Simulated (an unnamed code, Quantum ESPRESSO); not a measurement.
# 1T-NbSSe, 1 layer: simulated STM images, part 3 of 4

What would a tunnelling microscope show on 1T-NbSSe, 1 layer at either bias?

Quantum ESPRESSO 7.5; plane-wave DFT, PBEsol, GBRV ultrasoft pseudopotentials; geometry and cross-check by the unnamed code with PAW datasets.

So far. Step 2 (Relaxation with the unnamed code): The relaxation lowers the energy by 55 meV an atom. Step 4 (Electrostatic potential): The vacuum slopes by 30 meV/Å, alike on both sides: the field of the images of an uncorrected polar slab, so these levels are no clean work functions.

## Step 5: Non-self-consistent run on a denser mesh

An energy window needs more k-points and empty bands than the ground state, and tightly converged tails in the vacuum.

File nscf.in:

```
&control
  prefix = 'nscf'
  outdir = './out'
  pseudo_dir = './pseudo'
  calculation = 'nscf'
/
&system
  ibrav = 0
  nat = 3
  ntyp = 3
  ecutwfc = 40
  ecutrho = 200
  occupations = 'smearing'
  smearing = 'gaussian'
  degauss = 0.01
  nbnd = 20
  nspin = 2
  starting_magnetization(2) = 0.17
/
&electrons
  conv_thr = 1e-09
  mixing_beta = 0.4
  electron_maxstep = 120
  mixing_mode = 'local-TF'
  diago_full_acc = .true.
/
ATOMIC_SPECIES
  Se  78.9710  se_pbesol_v1.uspp.F.UPF
  Nb  92.9064  nb_pbesol_v1.uspp.F.UPF
  S   32.0600  s_pbesol_v1.4.uspp.F.UPF
CELL_PARAMETERS angstrom
  3.40500000000807 0.00000000000000 0.00000000000000
  -1.70250000000404 2.94881649989301 0.00000000000000
  0.00000000000000 0.00000000000000 19.46277376840000
ATOMIC_POSITIONS crystal
  Se  0.666666666667 0.333333333333 0.417174210337
  Nb  -0.000000000000 -0.000000000000 0.505565305585
  S   0.333333333333 0.666666666667 0.583093987078
K_POINTS automatic
  24 24 1 0 0 0
```

Run with:

```sh
$ cp -r out/scf.save out/nscf.save
$ cp out/scf.xml out/nscf.xml
$ OMP_NUM_THREADS=1 mpirun -n 4 pw.x -nk 1 -in nscf.in > nscf.out
```

Output:

```text
[banner, memory and clock lines left out]
Program PWSCF v.7.5 starts
[citation notice left out]

[...]
Message from routine setup:
[...]
bravais-lattice index     =            0
     lattice parameter (alat)  =       6.4345  a.u.
     unit-cell volume          =    1318.7613 (a.u.)^3
     number of atoms/cell      =            3
     number of atomic types    =            3
     number of electrons       =        25.00
     number of Kohn-Sham states=           20
     kinetic-energy cutoff     =      40.0000  Ry
     charge density cutoff     =     200.0000  Ry
     Exchange-correlation= SLA  PW   PSX  PSC
                           (   1   4  10   8   0   0   0)

[...]
PseudoPot. # 1 for Se read from file:
     ./pseudo/se_pbesol_v1.uspp.F.UPF
     Pseudo is Ultrasoft + core correction, Zval =  6.0
     Generated by new atomic code, or converted to UPF format
     Using radial grid of  877 points,  6 beta functions with:
                l(1) =   0
                l(2) =   0
                l(3) =   1
                l(4) =   1
                l(5) =   2
                l(6) =   2
     Q(r) pseudized with  8 coefficients,  rinner =    1.300   1.300   1.300
                                                       1.300   1.300

     PseudoPot. # 2 for Nb read from file:
     ./pseudo/nb_pbesol_v1.uspp.F.UPF
     Pseudo is Ultrasoft + core correction, Zval = 13.0
     Generated by new atomic code, or converted to UPF format
     Using radial grid of  887 points,  6 beta functions with:
                l(1) =   0
                l(2) =   0
                l(3) =   1
                l(4) =   1
                l(5) =   2
                l(6) =   2
     Q(r) pseudized with  6 coefficients,  rinner =    1.000   1.000   1.000
                                                       1.000   1.000

     PseudoPot. # 3 for S  read from file:
     ./pseudo/s_pbesol_v1.4.uspp.F.UPF
     Pseudo is Ultrasoft + core correction, Zval =  6.0
     Generated by new atomic code, or converted to UPF format
     Using radial grid of  907 points,  6 beta functions with:
                l(1) =   0
                l(2) =   0
                l(3) =   1
                l(4) =   1
                l(5) =   2
                l(6) =   2
     Q(r) pseudized with  8 coefficients,  rinner =    1.300   1.300   1.300
                                                       1.300   1.300

     atomic species   valence    mass     pseudopotential
     Se                6.00    78.97100     Se( 1.00)
     Nb               13.00    92.90640     Nb( 1.00)
     S                 6.00    32.06000     S ( 1.00)

     Starting magnetic structure
     atomic species   magnetization
     Se              0.000
     Nb              0.170
     S               0.000

      6 Sym. Ops. (no inversion) found

[...]
number of k points=    61  Gaussian smearing, width (Ry)=  0.0100
[...]
Dense  grid:    63075 G-vectors     FFT dimensions: (  30,  30, 180)

     Smooth grid:    44951 G-vectors     FFT dimensions: (  25,  25, 150)

     Generating pointlists ...
     new r_m :   0.3165 (alat units)  2.0363 (a.u.) for type    1
     new r_m :   0.3002 (alat units)  1.9318 (a.u.) for type    2
     new r_m :   0.3002 (alat units)  1.9318 (a.u.) for type    3

     The potential is recalculated from file :
     ./out/nscf.save/charge-density

     negative rho (up, down):  1.302E-03 1.302E-03
     Starting wfcs are   21 randomized atomic wfcs

     Band Structure Calculation
     Davidson diagonalization with overlap
     c_bands:  1 eigenvalues not converged
     c_bands:  1 eigenvalues not converged
     c_bands:  1 eigenvalues not converged
     c_bands:  1 eigenvalues not converged
     c_bands:  1 eigenvalues not converged
     c_bands:  1 eigenvalues not converged
     c_bands:  1 eigenvalues not converged

     ethr =  4.00E-12,  avg # of iterations = 86.3

     End of band structure calculation

     Number of k-points >= 100: set verbosity='high' to print the bands.

     the Fermi energy is    -0.4383 ev
     (compare with:    -0.4175 eV, computed in scf)

[...]
```

This step gave:

| Property | Result |
| --- | --- |
| Fermi energy | -0.4383 eV |

## Step 6: Image for the window -1 to 0 eV

plot_num = 10 sums |ψ|² between emin and emax. In the Tersoff-Hamann picture the current is taken as proportional to this sum, best at low bias; filled states show at negative sample bias.

File ildos0.in:

```
&inputpp
  prefix = 'nscf'
  outdir = './out'
  filplot = 'ildos0.dat'
  plot_num = 10
  emin = -1.4383
  emax = -0.4383
/
```

Run with:

```sh
$ OMP_NUM_THREADS=1 mpirun -n 4 pp.x -in ildos0.in > ildos0.out
```

Output:

```text
[banner, memory and clock lines left out]
Program POST-PROC v.7.5 starts

          URL

     ./out/nscf.save/

     IMPORTANT: XC functional enforced from input :
     Exchange-correlation= PBESOL
                           (   1   4  10   8   0   0   0)
     Any further DFT definition will be discarded
     Please, verify this is what you really want

     negative rho (up, down):  1.302E-03 1.302E-03

     Calling punch_plot, plot_num =  10
     Writing data to file  ildos0.dat
     Message from routine chdens:
     namelist plot not found or invalid, exiting
```

Read from the output:

| Item | Value |
| --- | --- |
| corrugation, -1 to 0 eV, current set at 2.5 Å | 1.050 Å |
| decay constant κ of the states from -1 to 0 eV (the density falls as exp(−2κz)) | 1.342 Å⁻¹ |

Window -1 to 0 eV. The planar mean of the window's density by height over the top atom:

```
height over the top atom (Å)  planar mean of the window's density (e/Å³)
                        1.50                                     0.00192
                        1.70                                     0.00110
                        1.90                                      6.3e-4
                        2.10                                      3.6e-4
                        2.30                                      2.1e-4
                        2.50                                      1.2e-4
                        2.70                                      7.0e-5
                        2.90                                      4.0e-5
                        3.10                                      2.4e-5
                        3.30                                      1.5e-5
                        3.50                                      8.9e-6
                        3.70                                      5.1e-6
                        3.90                                      2.5e-6
                        4.10                                      1.1e-6
                        4.30                                      6.6e-7
                        4.50                                      8.3e-7
                        4.70                                      9.5e-7
                        4.90                                      6.7e-7
```

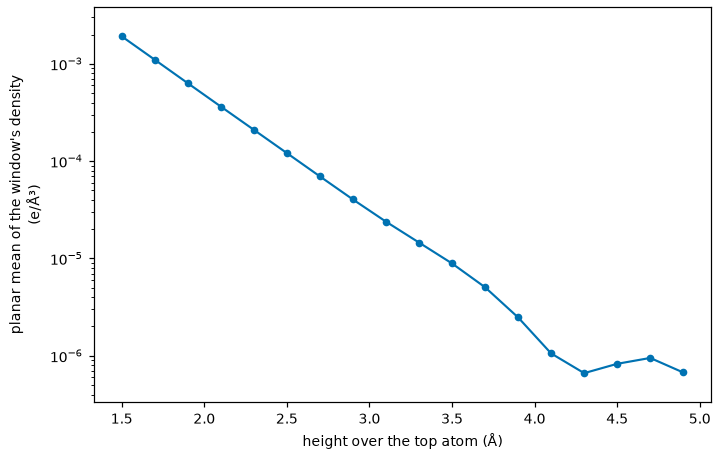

Planar mean of the window's density against height over the top atom.

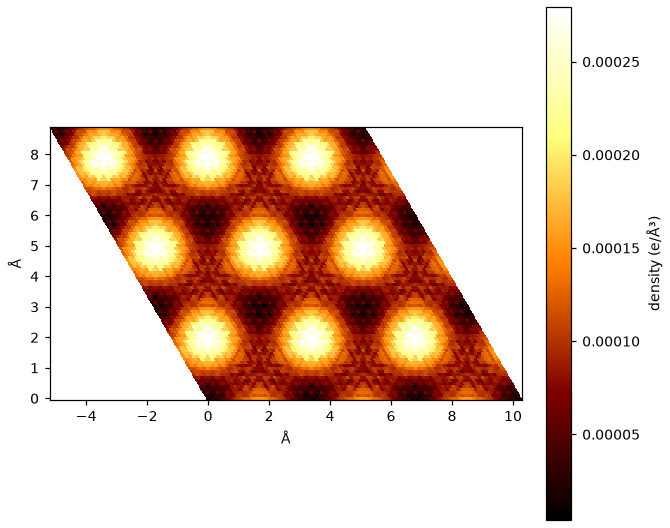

Density over a1 and a2. Window -1 to 0 eV about the Fermi level; constant height, 2.5 Å over the top atom. The cell is repeated, with its origin at the lower left corner.

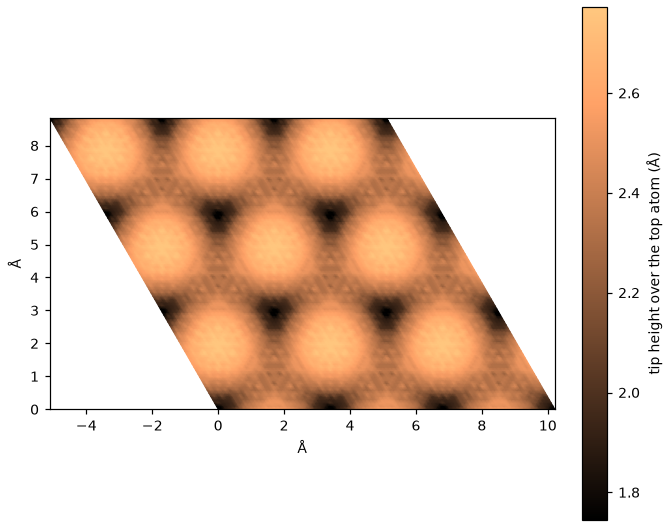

Tip height over the top atom over a1 and a2. Window -1 to 0 eV about the Fermi level; constant current, set by the mean density at 2.5 Å. The cell is repeated, with its origin at the lower left corner.

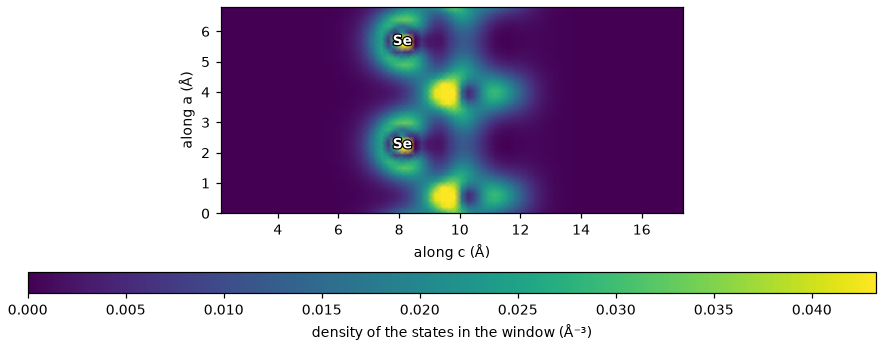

Density of the states in the window in the ca plane at fractional y = 0.333, with atoms of Se within 0.2 Å of it. The far vacuum is left out of the map.

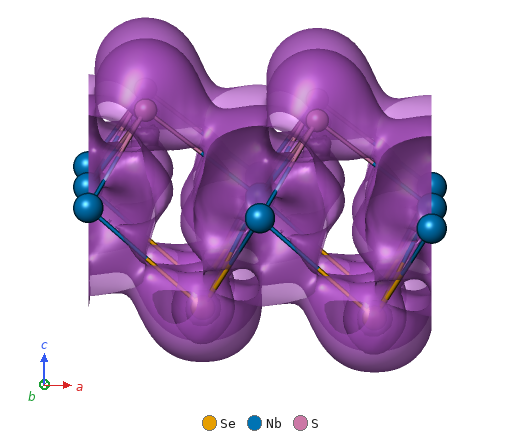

Surface of density of the states in the window = 0.019 Å⁻³, which holds about 70 % of the integral of its size. 2×2×1 cells are drawn.

Shared out to the nearest atoms, the density of the states in the window (by size) has 54 % on Nb; its largest share on one atom is 54 % (Nb2), and it takes 3 of the 3 atoms to pass 80 %.

## Step 7: Image for the window 0 to 1 eV

File ildos1.in:

```
&inputpp
  prefix = 'nscf'
  outdir = './out'
  filplot = 'ildos1.dat'
  plot_num = 10
  emin = -0.4383
  emax = 0.5617
/
```

Run with:

```sh
$ OMP_NUM_THREADS=1 mpirun -n 4 pp.x -in ildos1.in > ildos1.out
```

Read from the output:

* corrugation, 0 to 1 eV, current set at 2.5 Å: 0.5550 Å
* decay constant κ of the states from 0 to 1 eV (the density falls as exp(−2κz)): 1.105 Å⁻¹

Window 0 to 1 eV. Table of planar mean of the window's density by height over the top atom:

```
height over the top atom (Å)  planar mean of the window's density (e/Å³)
                        1.50                                     0.00286
                        1.70                                     0.00182
                        1.90                                     0.00116
                        2.10                                      7.4e-4
                        2.30                                      4.8e-4
                        2.50                                      3.0e-4
                        2.70                                      1.9e-4
                        2.90                                      1.2e-4
                        3.10                                      8.0e-5
                        3.30                                      5.3e-5
                        3.50                                      3.5e-5
                        3.70                                      2.2e-5
                        3.90                                      1.3e-5
                        4.10                                      7.5e-6
                        4.30                                      4.9e-6
                        4.50                                      4.2e-6
                        4.70                                      3.8e-6
                        4.90                                      2.7e-6
```

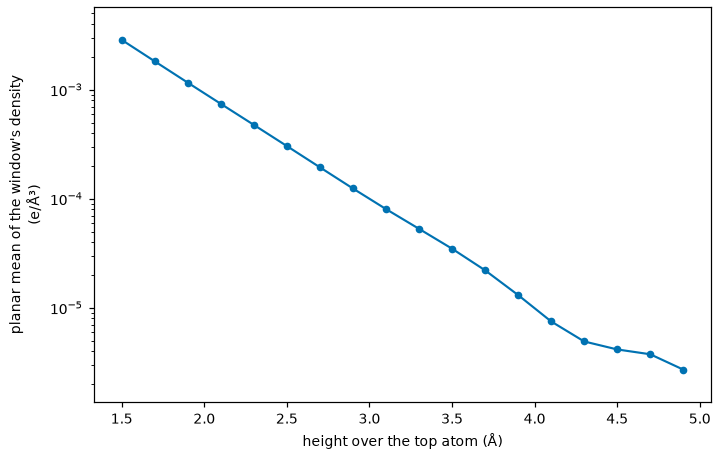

Planar mean of the window's density, plotted against height over the top atom.

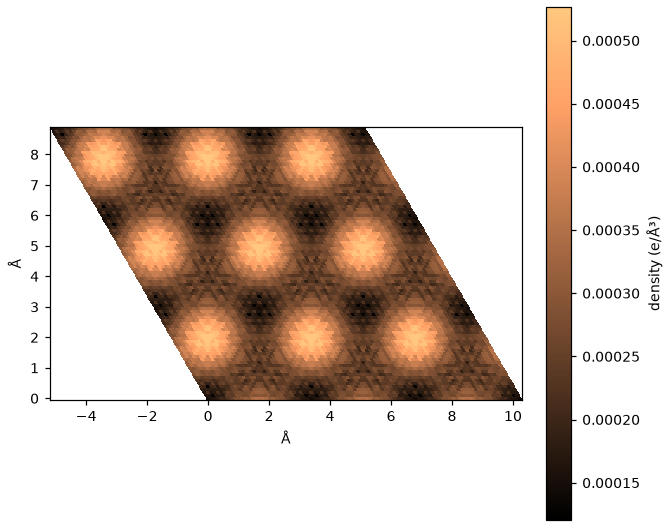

Density over a1 and a2. Window 0 to 1 eV about the Fermi level; constant height, 2.5 Å over the top atom. The cell is repeated, with its origin at the lower left corner.

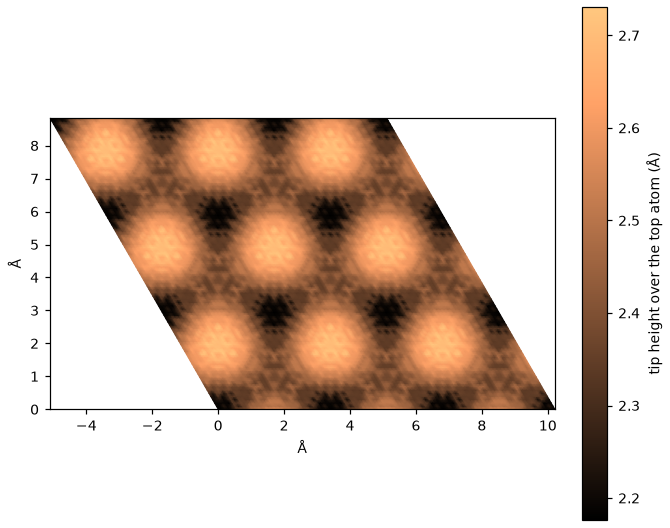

Tip height over the top atom over a1 and a2. Window 0 to 1 eV about the Fermi level; constant current, set by the mean density at 2.5 Å. The cell is repeated, with its origin at the lower left corner.

## Step 8: Image for the window -0.3 to 0 eV

File ildos2.in:

```
&inputpp
  prefix = 'nscf'
  outdir = './out'
  filplot = 'ildos2.dat'
  plot_num = 10
  emin = -0.7383
  emax = -0.4383
/
```

Run with:

```sh
$ OMP_NUM_THREADS=1 mpirun -n 4 pp.x -in ildos2.in > ildos2.out
```

Numbers from this step:

* corrugation, -0.3 to 0 eV, current set at 2.5 Å: 1.022 Å
* decay constant κ of the states from -0.3 to 0 eV (the density falls as exp(−2κz)): 1.271 Å⁻¹

Window -0.3 to 0 eV. Table of planar mean of the window's density by height over the top atom:

```
height over the top atom (Å)  planar mean of the window's density (e/Å³)
                        1.50                                      8.0e-4
                        1.70                                      4.7e-4
                        1.90                                      2.8e-4
                        2.10                                      1.7e-4
                        2.30                                      9.9e-5
                        2.50                                      5.9e-5
                        2.70                                      3.5e-5
                        2.90                                      2.1e-5
                        3.10                                      1.3e-5
                        3.30                                      8.0e-6
                        3.50                                      5.0e-6
                        3.70                                      3.0e-6
                        3.90                                      1.5e-6
                        4.10                                      6.6e-7
                        4.30                                      4.1e-7
                        4.50                                      5.0e-7
                        4.70                                      5.8e-7
                        4.90                                      4.2e-7
```

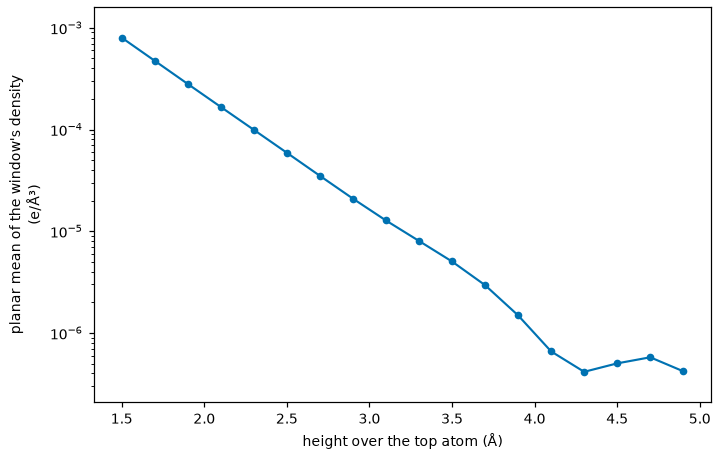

Planar mean of the window's density against height over the top atom.

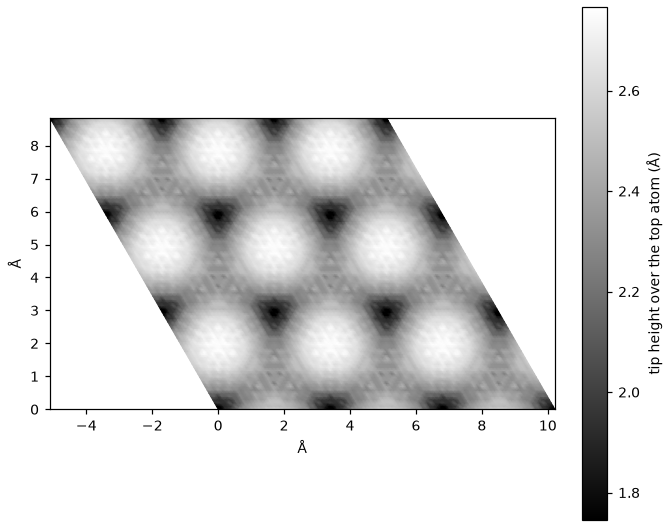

Tip height over the top atom over a1 and a2. Window -0.3 to 0 eV about the Fermi level; constant current, set by the mean density at 2.5 Å. The cell is repeated, with its origin at the lower left corner.

## Step 9: Image for the window 0 to 2.2 eV

File ildos3.in:

```
&inputpp
  prefix = 'nscf'
  outdir = './out'
  filplot = 'ildos3.dat'
  plot_num = 10
  emin = -0.4383
  emax = 1.7617
/
```

Run with:

```sh
$ OMP_NUM_THREADS=1 mpirun -n 4 pp.x -in ildos3.in > ildos3.out
```

Numbers from this step:

| Item | Value |
| --- | --- |
| corrugation, 0 to 2.2 eV, current set at 2.5 Å | 0.5516 Å |
| decay constant κ of the states from 0 to 2.2 eV (the density falls as exp(−2κz)) | 1.082 Å⁻¹ |

Window 0 to 2.2 eV. The planar mean of the window's density by height over the top atom:

```
height over the top atom (Å)  planar mean of the window's density (e/Å³)
                        1.50                                     0.00597
                        1.70                                     0.00390
                        1.90                                     0.00254
                        2.10                                     0.00166
                        2.30                                     0.00108
                        2.50                                      7.0e-4
                        2.70                                      4.5e-4
                        2.90                                      2.9e-4
                        3.10                                      1.9e-4
                        3.30                                      1.3e-4
                        3.50                                      8.6e-5
                        3.70                                      5.5e-5
                        3.90                                      3.2e-5
                        4.10                                      1.7e-5
                        4.30                                      1.1e-5
                        4.50                                      1.1e-5
                        4.70                                      1.1e-5
                        4.90                                      8.2e-6
```

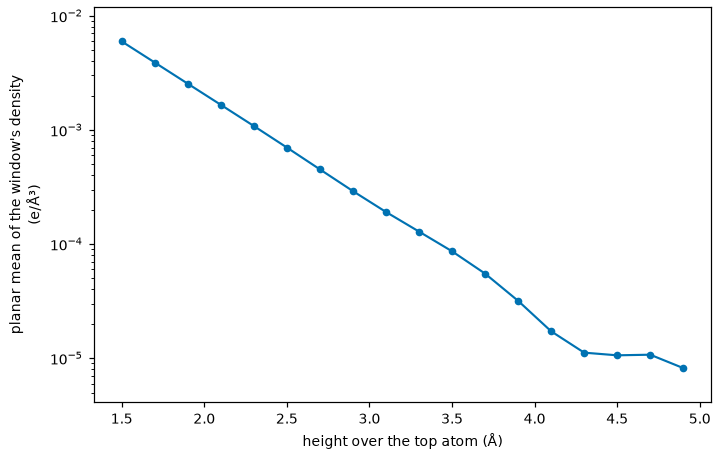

Planar mean of the window's density, plotted against height over the top atom.

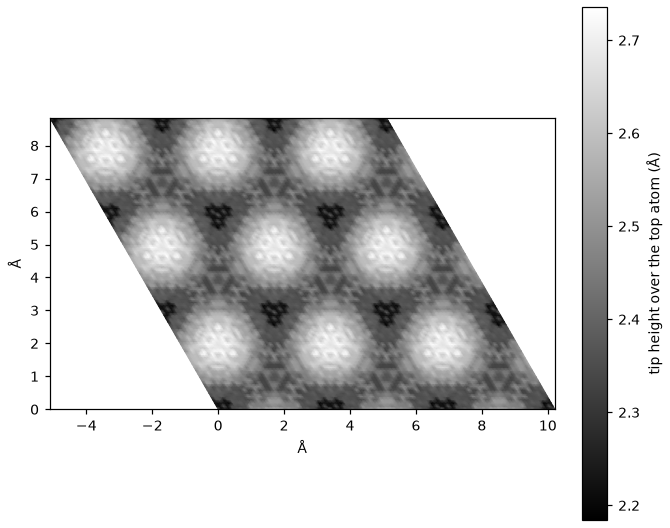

Tip height over the top atom over a1 and a2. Window 0 to 2.2 eV about the Fermi level; constant current, set by the mean density at 2.5 Å. The cell is repeated, with its origin at the lower left corner.

(Part 3 of 4 ends here.)

[Logs are printed without paths, hosts, clocks, repeated set-up lines and the standing remarks that a program may print on its own settings, such as how far it seeks lower states.]

[Hosts, paths, dates, database ids (printed as entryN), source tags and the programs' standing remarks are cut or masked in the printed files.]

[Maps of the electrostatic potential energy from the unnamed code leave out the sawtooth potential of an applied field or a dipole correction, so their vacuum need not be flat; planar profiles and work functions include it.]
